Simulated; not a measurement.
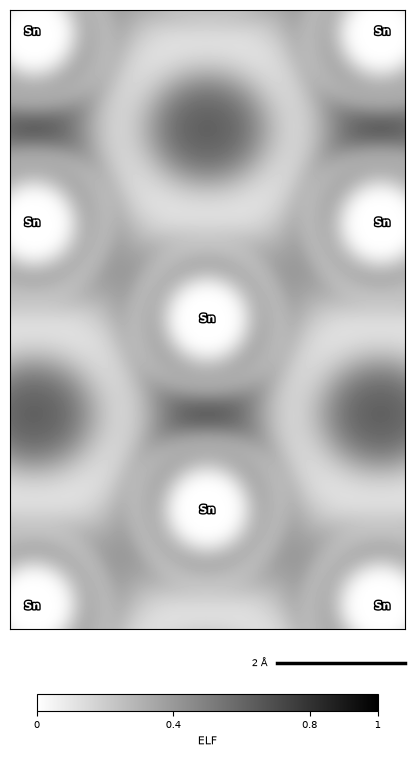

Figure. CoSn2. ELF on the (110) plane of the conventional cell.

Space group I4/mcm; a structure generated by program, which may or may not match a known phase; computed without spin polarisation.

All numbers below come from DFT PBE, scalar-relativistic, plane waves, PAW.

```xyz
12
Lattice="0.0000 4.5128 -4.5128 0.0000 4.5128 4.5128 5.5000 0.0000 0.0000" Properties=species:S:1:pos:R:3 pbc="T T T"
Co    1.3750    0.0000    0.0000
Co    4.1250    4.5128    0.0000
Co    4.1250    0.0000    0.0000
Co    1.3750    4.5128    0.0000
Sn    0.0000    2.2564    0.7549
Sn    2.7500    6.7691    0.7549
Sn    2.7500    2.2564   -0.7549
Sn    0.0000    6.7691   -0.7549
Sn    0.0000    3.7579   -2.2564
Sn    2.7500    3.7579    2.2564
Sn    2.7500    5.2677   -2.2564
Sn    0.0000    5.2677    2.2564
```

> Interpret the plot.

- The plane passes through Sn nuclei.
- Sn–Sn (3.00 Å): the ELF peaks at about 0.60 between the atoms.
- Sn–Sn (3.14 Å): the ELF is about 0.40 at the midpoint.

A run of the PBE cell relaxation behind this (6 atoms in its input) took 73 s of wall time on 4 threads of Intel Xeon Platinum 8488C (Sapphire Rapids), with a peak memory of 1.1 GiB. The host was shared with other jobs. The program was a development build.
